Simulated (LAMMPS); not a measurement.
# From melt to solid: 93SiO₂–7P₂O₅ (mol %) glass

92 atoms are held at 5000 K as a melt and then, over the shaded 94 ps, cooled to 300 K at 50 K/ps at fixed volume, with the pair potential of Pedone and co-workers (2006) in LAMMPS; the cell has 2.23 g/cm³. Dots are single snapshots, and so few atoms make the temperature jump about.

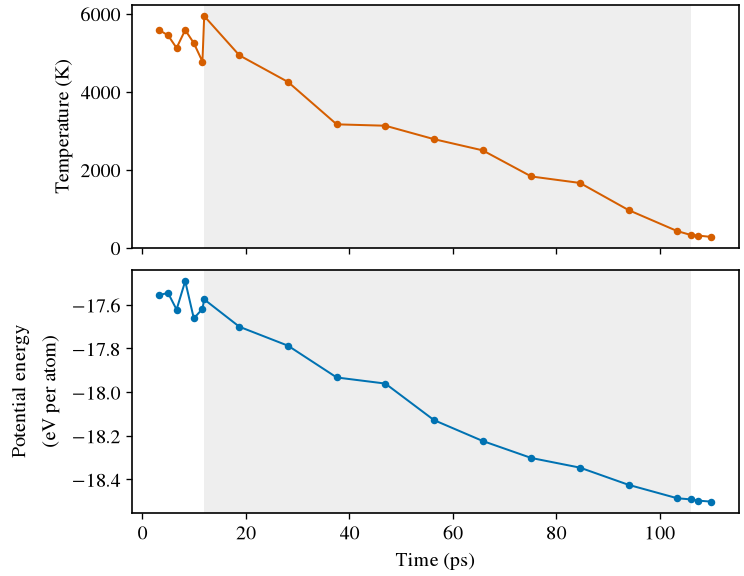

From the melt to the end the potential energy falls by 0.91 eV per atom. Atoms that swing about fixed places lose 3/2 k_B of it for each kelvin, 0.65 eV from the mean 5350 K of the melt to 290 K; the other 0.26 eV goes with the change of structure, and with the wider swings of a melt. 50 K/ps is 5 × 10¹³ K/s, many orders of magnitude faster than glass is made in practice.

Unless a measurement is named, the values are calculated.

Run time: 19 s on 1 thread of Arm Neoverse V2, shared host (LAMMPS, preparing the cell, Si13P2O31, 92 atoms).
